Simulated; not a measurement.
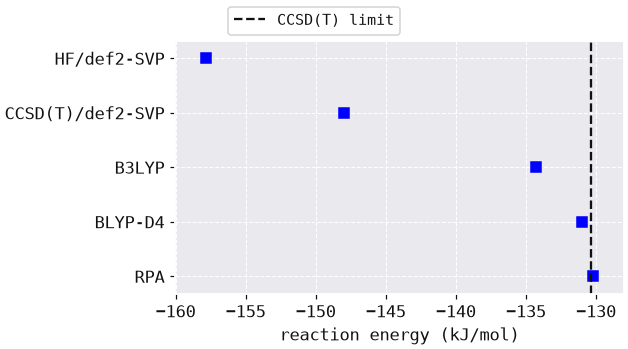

Electronic reaction energy of C₂H₄BClO (ClBC1CO1) + SiH₄O (O[SiH3]) → BSiH₄OCl ([SiH3]OBCl) + C₂H₄O (C1CO1) (SMILES in brackets) at several levels (functionals in def2-TZVPP unless a basis is named), isolated molecules at PBE0-D4 triple-zeta geometries, minima by their frequencies, no zero-point or thermal terms. The line is frozen-core CCSD(T) at the basis limit (MP2 extrapolated from triple and quadruple zeta, plus CCSD(T) less MP2 in a smaller set). RPA holds a correlation term that converges slowly with the basis, so part of the distance to the limit is basis error. No dispersion term is added to B3LYP. The distance of HF/def2-SVP and CCSD(T)/def2-SVP to the limit includes basis error.

**What range do the values span, the line included?**

From −157.8 kJ/mol (HF/def2-SVP) to −130.2 kJ/mol (RPA).

**What do zero-point energy and temperature add?**

Zero-point change 4.2 kJ/mol; at 298.15 K and 1 bar the CCSD(T) limit plus thermal terms gives an enthalpy of reaction of −126.9 and a free energy of −125.8 kJ/mol (harmonic PBE0-D4 modes, ideal gas).

Caveats: one conformer of each flexible molecule.
